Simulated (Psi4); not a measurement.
SiSbNH6: single-point calculation

System: SiSbNH6, SMILES [NH2][SbH][SiH3].
Method: r2SCAN/def2-SVP, RKS, core potentials def2 (Psi4 1.11).

The geometry comes from this level: PBE0-D4/def2-TZVP.

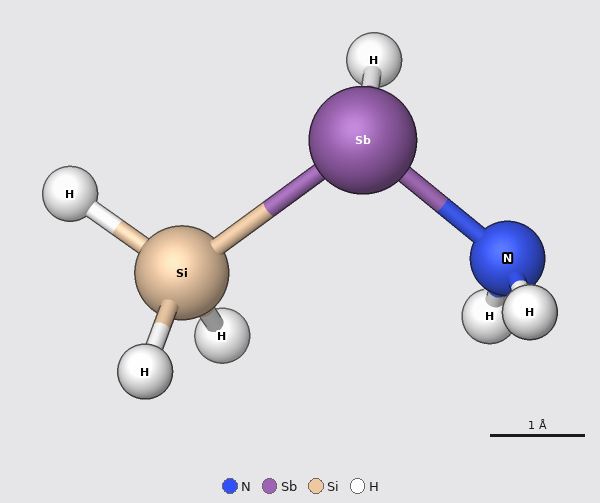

**Figure 1.** The structure as given in the input (ball-and-stick view, seen at a tilt). Sticks mark near contacts.

### The input (job.py)
```python
import psi4

psi4.set_memory('1600 MB')
psi4.set_num_threads(1)
psi4.core.set_output_file('output.dat', False)

molecule = psi4.geometry("""
0 1
N     -0.047900     0.620300    -1.934300
Sb     1.099100     0.996000    -0.282300
Si     0.038700    -0.747700     1.308800
H      0.432500    -0.005800    -2.568300
H     -0.950100     0.214200    -1.720100
H      0.035500     2.193800     0.320100
H      0.619000    -2.091700     1.038700
H     -1.432400    -0.825300     1.086500
H      0.294000    -0.400200     2.733800
symmetry c1
""")

options = {'basis': 'def2-SVP', 'scf_type': 'df', 'guess': 'gwh'}
psi4.set_options(options)

result, w = psi4.energy('r2scan', return_wfn=True)
print(f'r2scan energy: {result:.10f} Eh')
```

Launched with:
```bash
python job.py
```

### The program's output
```
=> Loading Basis Set <=

    Name: DEF2-SVP
    Role: ORBITAL
    Keyword: BASIS

    !!!  WARNING: ECP capability is in beta. Please check occupations closely.  !!!

         ---------------------------------------------------------
                                   SCF
                              RKS Reference
                        1 Threads,   1525 MiB Core
         ---------------------------------------------------------

  ==> Geometry <==

    Molecular point group: c1
    Full point group: C1

    Geometry (in Angstrom), charge = 0, multiplicity = 1:

       Center              X                  Y                   Z               Mass
    ------------   -----------------  -----------------  -----------------  -----------------
         N           -0.830990069989    -0.014668989351    -1.793985586058    14.003074004430
         SB           0.316009930011     0.361031010649    -0.141985586058   120.903812000000
         SI          -0.744390069989    -1.382668989351     1.449114413942    27.976926534650
         H           -0.350590069989    -0.640768989351    -2.427985586058     1.007825032230
         H           -1.733190069989    -0.420768989351    -1.579785586058     1.007825032230
         H           -0.747590069989     1.558831010649     0.460414413942     1.007825032230
         H           -0.164090069989    -2.726668989351     1.179014413942     1.007825032230
         H           -2.215490069989    -1.460268989351     1.226814413942     1.007825032230
         H           -0.489090069989    -1.035168989351     2.874114413942     1.007825032230

  Running in c1 symmetry.

  Rotational constants: A =      0.24643  B =      0.08699  C =      0.06784 [cm^-1]
  Rotational constants: A =   7387.72553  B =   2607.77509  C =   2033.69775 [MHz]
  Nuclear repulsion =  184.677133463012240

  Charge       = 0
  Multiplicity = 1
  Electrons    = 50
  Nalpha       = 25
  Nbeta        = 25

  ==> Algorithm <==

  SCF Algorithm Type is DF.
  DIIS enabled.
  MOM disabled.
  Fractional occupation disabled.
  Guess Type is GWH.
  Energy threshold   = 1.00e-06
  Density threshold  = 1.00e-06
  Integral threshold = 1.00e-12

  ==> Primary Basis <==

  Basis Set: DEF2-SVP
    Blend: DEF2-SVP
    Number of shells: 42
    Number of basis functions: 88
    Number of Cartesian functions: 92
    Spherical Harmonics?: true
    Max angular momentum: 2

  Core potential: DEF2-SVP
    Number of shells: 4
    Number of ECP primitives: 18
    Number of ECP core electrons: 28
    Max angular momentum: 3

  ==> DFT Potential <==

   => LibXC <=

    Version 7.1.2

   => Composite Functional: R2SCAN <=

    r2SCAN Meta-GGA XC Functional  (0.1021/acs.jpclett.0c02405)

    Deriv               =              1
    GGA                 =           TRUE
    Meta                =           TRUE

    Exchange Hybrid     =          FALSE
    MP2 Hybrid          =          FALSE

   => Exchange Functionals <=

    1.0000   XC_MGGA_X_R2SCAN

   => Correlation Functionals <=

    1.0000   XC_MGGA_C_R2SCAN

   => LibXC Density Thresholds  <==

    XC_MGGA_C_R2SCAN:  1.00E-15
    XC_MGGA_X_R2SCAN:  1.00E-11

   => Molecular Quadrature <=

    Radial Scheme          =       TREUTLER
    Pruning Scheme         =           NONE
    Nuclear Scheme         =       TREUTLER

    Blocking Scheme        =         OCTREE
    BS radius alpha        =              1
    Pruning alpha          =              1
    Radial Points          =             75
    Spherical Points       =            302
    Total Points           =         193740
    Total Blocks           =           1503
    Max Points             =            256
    Max Functions          =             87
    Weights Tolerance      =       1.00E-15

   => Loading Basis Set <=

    Name: (DEF2-SVP AUX)
    Role: JKFIT
    Keyword: DF_BASIS_SCF

  ==> Integral Setup <==

  DFHelper Memory: AOs need 0.034 GiB; user supplied 0.176 GiB.
  SCF_SUBTYPE=INCORE selected. In-core MEM_DF algorithm will be used.
  Using in-core AOs.

  ==> MemDFJK: Density-Fitted J/K Matrices <==

    J tasked:                   Yes
    K tasked:                    No
    wK tasked:                   No
    Memory [MiB]:               180
    Algorithm:                 Core
    Schwarz Cutoff:           1E-12
    Mask sparsity (%):       2.1694
    Fitting Condition:        1E-10

   => Auxiliary Basis Set <=

  Basis Set: (DEF2-SVP AUX)
    Blend: DEF2-UNIVERSAL-JKFIT
    Number of shells: 145
    Number of basis functions: 531
    Number of Cartesian functions: 677
    Spherical Harmonics?: true
    Max angular momentum: 5

  Cached 100.0% of DFT collocation blocks in 0.942 [GiB].

  Minimum eigenvalue in the overlap matrix is 6.3248190146E-03.
  Reciprocal condition number of the overlap matrix is 1.3382208729E-03.
    Using symmetric orthogonalization.

  ==> Pre-Iterations <==

  SCF Guess: Generalized Wolfsberg-Helmholtz applied to core Hamiltonian.

   -------------------------------------------------------
    Irrep   Nso     Nmo     Nalpha   Nbeta   Ndocc  Nsocc
   -------------------------------------------------------
     A         88      88      25      25      25       0
   -------------------------------------------------------
    Total      88      88      25      25      25       0
   -------------------------------------------------------

  ==> Iterations <==

                           Total Energy        Delta E     RMS |[F,P]|

   @DF-RKS iter   1:  -580.39081737175434   -5.80391e+02   1.71398e-01 ADIIS
   @DF-RKS iter   2:  -587.79727363794109   -7.40646e+00   5.76880e-03 ADIIS/DIIS
   @DF-RKS iter   3:  -587.75982789392538    3.74457e-02   5.55938e-03 ADIIS/DIIS
   @DF-RKS iter   4:  -587.96991637236033   -2.10088e-01   1.48865e-03 ADIIS/DIIS
   @DF-RKS iter   5:  -587.97891144630125   -8.99507e-03   4.89245e-04 ADIIS/DIIS
   @DF-RKS iter   6:  -587.97931022723674   -3.98781e-04   3.72502e-04 ADIIS/DIIS
   @DF-RKS iter   7:  -587.97990259842788   -5.92371e-04   2.79591e-05 DIIS
   @DF-RKS iter   8:  -587.97990644133642   -3.84291e-06   6.77110e-06 DIIS
   @DF-RKS iter   9:  -587.97990673941899   -2.98083e-07   1.31160e-06 DIIS
   @DF-RKS iter  10:  -587.97990675054564   -1.11266e-08   3.20676e-07 DIIS
  Energy and wave function converged.

  ==> Post-Iterations <==

   Electrons on quadrature grid:
      Ntotal   =   50.0000334437 ; deviation = 3.344e-05

    Orbital Energies [Eh]
    ---------------------

    Doubly Occupied:

       1A    -65.814665     2A    -14.159380     3A     -5.654561
       4A     -5.208363     5A     -3.882431     6A     -3.879855
       7A     -3.875779     8A     -3.553060     9A     -3.552383
      10A     -3.552328    11A     -1.244723    12A     -1.242572
      13A     -1.239688    14A     -1.237727    15A     -1.235904
      16A     -0.792508    17A     -0.546245    18A     -0.482148
      19A     -0.442318    20A     -0.342985    21A     -0.329268
      22A     -0.325343    23A     -0.298067    24A     -0.233213
      25A     -0.214049

    Virtual:

      26A     -0.044560    27A     -0.017492    28A      0.010788
      29A      0.033646    30A      0.052755    31A      0.064645
      32A      0.106143    33A      0.142156    34A      0.217446
      35A      0.270301    36A      0.277777    37A      0.283695
      38A      0.302958    39A      0.312266    40A      0.328411
      41A      0.333767    42A      0.347099    43A      0.370531
      44A      0.422631    45A      0.472188    46A      0.518439
      47A      0.521619    48A      0.566709    49A      0.572369
      50A      0.578855    51A      0.598434    52A      0.639077
      53A      0.662286    54A      0.728025    55A      0.813410
      56A      0.876202    57A      0.889438    58A      0.899481
      59A      0.917372    60A      0.942443    61A      1.061284
      62A      1.318320    63A      1.365950    64A      1.442682
      65A      1.492114    66A      1.502131    67A      1.564472
      68A      1.576821    69A      1.670116    70A      1.731713
      71A      1.735080    72A      1.746763    73A      1.811013
      74A      1.893300    75A      2.000318    76A      2.144212
      77A      2.157793    78A      2.213622    79A      2.218123
      80A      2.539785    81A      2.604142    82A      2.783791
      83A      3.126285    84A      3.407021    85A     18.340496
      86A     18.482555    87A     18.826646    88A     54.565018

    Final Occupation by Irrep:
              A
    DOCC [    25 ]
    NA   [    25 ]
    NB   [    25 ]

  @DF-RKS Final Energy:  -587.97990675054564

   => Energetics <=

    Nuclear Repulsion Energy =            184.6771334630122396
    One-Electron Energy =               -1267.1819163956020020
    Two-Electron Energy =                 543.9984264089043791
    DFT Exchange-Correlation Energy =     -49.4735502268602971
    Empirical Dispersion Energy =           0.0000000000000000
    VV10 Nonlocal Energy =                  0.0000000000000000
    Total Energy =                       -587.9799067505456378

Computation Completed

Properties will be evaluated at   0.000000,   0.000000,   0.000000 [a0]

Properties computed using the SCF density matrix

 Multipole Moments:

 ------------------------------------------------------------------------------------
     Multipole            Electronic (a.u.)      Nuclear  (a.u.)        Total (a.u.)
 ------------------------------------------------------------------------------------

 L = 1.  Multiply by 2.5417464519 to convert [e a0] to [Debye]
 Dipole X            :         27.7559470          -27.7226668            0.0332802
 Dipole Y            :         29.6296957          -30.0110231           -0.3813274
 Dipole Z            :        -11.7972635           11.7099160           -0.0873475
 Magnitude           :                                                    0.3926165

 ------------------------------------------------------------------------------------

	total time  =          9 seconds =       0.15 minutes
```

### Standard output
```
r2scan energy: -587.9799067505 Eh
```

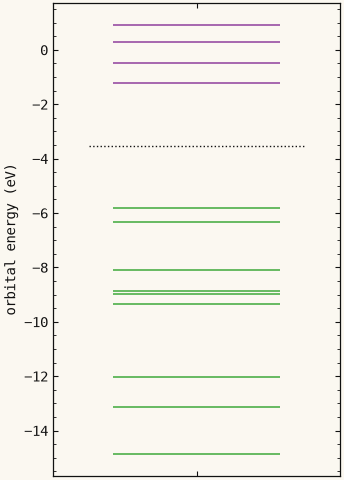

**Figure 2.** Orbital energies near the frontier; the dotted line parts filled from empty levels, and levels within 0.02 eV of each other stand side by side. Highest filled −5.82 eV, lowest empty −1.21 eV, 4.61 eV apart.

### Key numbers

```csv
quantity,value
outcome,converged
total energy,−587.979907 hartree
basis functions,88
HOMO,−5.82 eV
LUMO,−1.21 eV
dipole moment,1.00 D
hardware,"1 thread of Intel Xeon (Sapphire Rapids), 16 GiB of memory available, shared host"
wall time,11 s
peak memory,1.2 GiB
```
